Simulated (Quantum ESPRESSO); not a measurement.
# Electron bands of 1T-CdI₂, 1 layer

1T-CdI₂, 1 layer, a = 4.316 Å in the plane. The bands below were computed with PBE in Quantum ESPRESSO. Dots are the computed points. Zero is the top of the valence band.

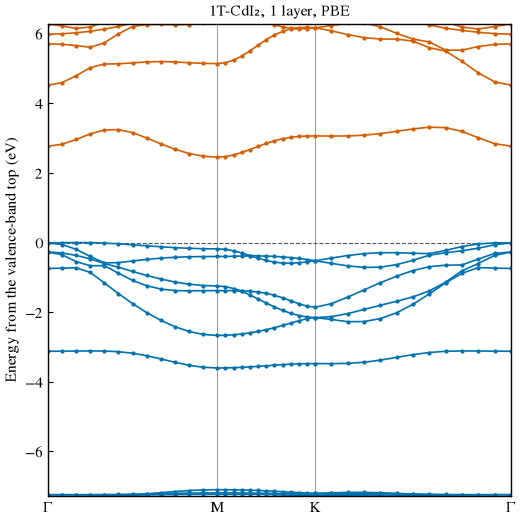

On the lines shown, the highest filled state is between Γ and M (about 17 % of the way from Γ), the lowest empty one at M. That makes an indirect gap of 2.45 eV. Vertical transitions start at 2.64 eV, at M. The top valence bands (5 of them) reach down to −2.7 eV. A gap of 0.4 eV parts them from the next set. Gaps from PBE tend to fall short of measured ones, often by a third or more. Spin–orbit coupling is left out.

| point | highest filled (eV) | lowest empty (eV) | difference (eV) |
| --- | --- | --- | --- |
| Γ | −0.01 | 2.77 | 2.78 |
| M | −0.18 | 2.45 | 2.64 |
| K | −0.52 | 3.06 | 3.58 |

Wall times in the study that this comes from, which may hold more runs than are used here (Quantum ESPRESSO's pw.x, PBE, CdI2, 3 atoms, cutoff 40 Ry), all on 4 MPI ranks of Arm Neoverse V1, shared host:

| run | k-mesh | wall time |
| --- | --- | --- |
| SCF | 12×12×1 | 24 s |
| bands at fixed density | – | 31 s |

Each time is that of one step. Some steps read the files of earlier runs, which need not all be listed here.

[This study's Quantum ESPRESSO runs used version 7.5.]
